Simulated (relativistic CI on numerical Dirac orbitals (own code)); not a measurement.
# Relativistic CI calculation, with input and output: Os⁵⁺

Os⁵⁺. Computed at this level: Dirac-Coulomb-Breit CI, KLI orbitals optimised for each configuration, model QED (radiative potential, 1s self-energy scaled to tabulated hydrogen-like ionisation energies), valence Slater integrals scaled by 0.7, one configuration in a parametric crystal field (relativistic CI on numerical Dirac orbitals, in-house).

## Input
```
atom Os  Z=76  charge=5  electrons=71
nucleus A=192  rms_radius_fm=5.4126
hamiltonian dirac-coulomb  breit=on  qed=on  c_scale=1
orbitals kli  potential=per-configuration
slater_scale 0.7
correlation none
mixing on
configurations
  [Xe] 4f14 5d3
end
crystal_field D3d 10Dq=35300 Dsigma=550 Dtau=-50
```

Hardware: 1 CPU thread, shared host.

The program writes its results to a structured record and prints no log; tables and figures of this report are taken from that record.

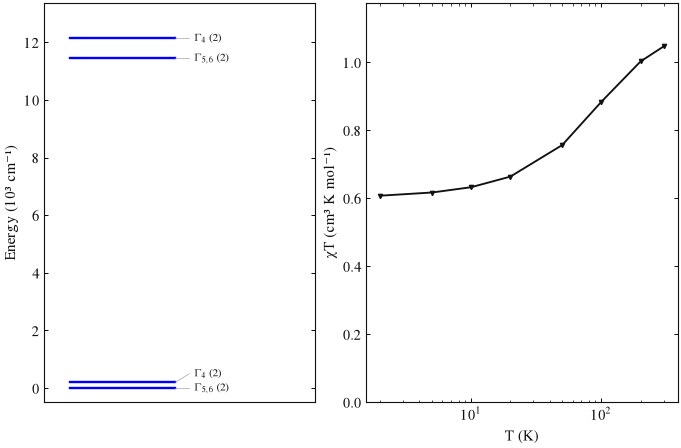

*Os⁵⁺ (5d³) in a field of D3d symmetry with 10Dq = 35,300, Dσ = 550, Dτ = −50 cm⁻¹. Labels give the double-group representation and, in brackets, the degeneracy; the lowest 4 of 60 levels are drawn. One open-shell configuration in a parametric field without covalency; powder susceptibility by Van Vleck's formula.*

The ground level is Γ₅,₆, a Kramers doublet, with total spin S = 1.43 (from expectation values); its principal g values, for an effective spin of 1/2, are 0.00, 0.00 and 4.39. The next level lies at 202 cm⁻¹ (Γ₄). The field lowers the ground state by 32,100 cm⁻¹ against the free ion. χT is 0.608 cm³ K mol⁻¹ at 2 K, 0.757 at 50 K and 1.05 at 300 K, an effective moment of 2.89 μB at room temperature.

## Results in brief

```tsv
quantity	value
outcome	converged
levels computed	60
```
